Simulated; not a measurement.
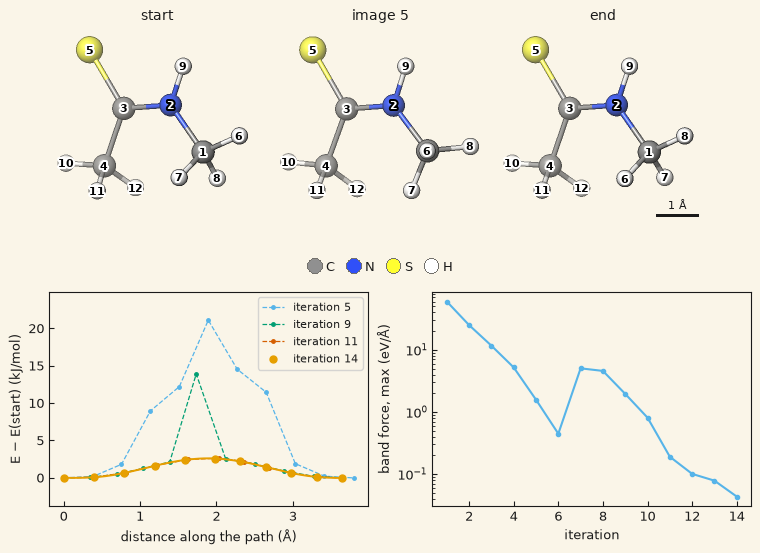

A nudged-elastic-band calculation for C3H7NS. Images are numbered from 0 (start) to 10 (end). The plot follows the band through its iterations. Style: ball-and-stick. Shown at a tilt.

These are results of RKS r2SCAN-D4/6-31G, not measurements.

Input
```yaml
crystal:
  periodic: [false, false, false]
  atoms:
    - { symbol: C, position_ang: [-1.431391, -0.315812, 0.452966] }
    - { symbol: "N", position_ang: [-0.444135, 0.762119, 0.515668] }
    - { symbol: C, position_ang: [0.803088, 0.728429, -0.011254] }
    - { symbol: C, position_ang: [1.196456, -0.543956, -0.710095] }
    - { symbol: S, position_ang: [1.856213, 2.073984, 0.129707] }
    - { symbol: H, position_ang: [-2.316719, -0.004595, 1.010837] }
    - { symbol: H, position_ang: [-1.728596, -0.528576, -0.581532] }
    - { symbol: H, position_ang: [-1.04339, -1.237122, 0.903089] }
    - { symbol: H, position_ang: [-0.698149, 1.624293, 0.983366] }
    - { symbol: H, position_ang: [2.200795, -0.440438, -1.117592] }
    - { symbol: H, position_ang: [0.500344, -0.778879, -1.527999] }
    - { symbol: H, position_ang: [1.182485, -1.394547, -0.01316] }
basis:
  gaussian: { orbitals: "6-31G" }
hamiltonian:
  xc: r2scan
  dispersion: d4
neb:
  order_check: false
  images: 9
  f_tol: 0.05
  max_iterations: 45
  initial_path: linear
  final_atoms:
    - { symbol: C, position_ang: [-1.39599483, -0.35440996, 0.52835186] }
    - { symbol: "N", position_ang: [-0.38523583, 0.69734949, 0.64247743] }
    - { symbol: C, position_ang: [0.81612339, 0.71440789, 0.01718725] }
    - { symbol: C, position_ang: [1.12212254, -0.4617724, -0.86902085] }
    - { symbol: S, position_ang: [1.90972062, 2.01599784, 0.24204537] }
    - { symbol: H, position_ang: [-1.74733171, -0.46182508, -0.50529356] }
    - { symbol: H, position_ang: [-1.00566908, -1.32189375, 0.86710086] }
    - { symbol: H, position_ang: [-2.2466656, -0.0843328, 1.15731518] }
    - { symbol: H, position_ang: [-0.58204642, 1.4945206, 1.23669809] }
    - { symbol: H, position_ang: [2.10446614, -0.33207461, -1.32070105] }
    - { symbol: H, position_ang: [0.37206174, -0.56110525, -1.66698392] }
    - { symbol: H, position_ang: [1.11545002, -1.39996198, -0.29517566] }
```

Launched with:
```bash
dft run input.yaml --threads 1 --pin off --max-ram 2048MiB --backend cpu --events-out ev --progress --plain --runs-dir out
```

Did the band converge, and can the barrier be trusted?

The run is converged, with reservations. The band converged in 14 iterations. The largest component of the band force went from 60 to 0.043 eV/Å. The climbing image converged on the top of the path. Its curvatures weren't checked. So low a barrier is close to what the force threshold can resolve. The straight starting path can push atoms close together and costs iterations. The first iteration put the highest image at 2315.15 kJ/mol. The two ends have the same energy, and the highest point, image 5, lies 2.58 kJ/mol above the start.

Timing: the r2SCAN-D4/6-31G path search behind this (12 atoms in its input) took 5 min on one thread of AMD EPYC 9R45 (Zen 5), with a peak memory of 0.17 GiB. The host was shared, so the time is rough. The program was a development build.
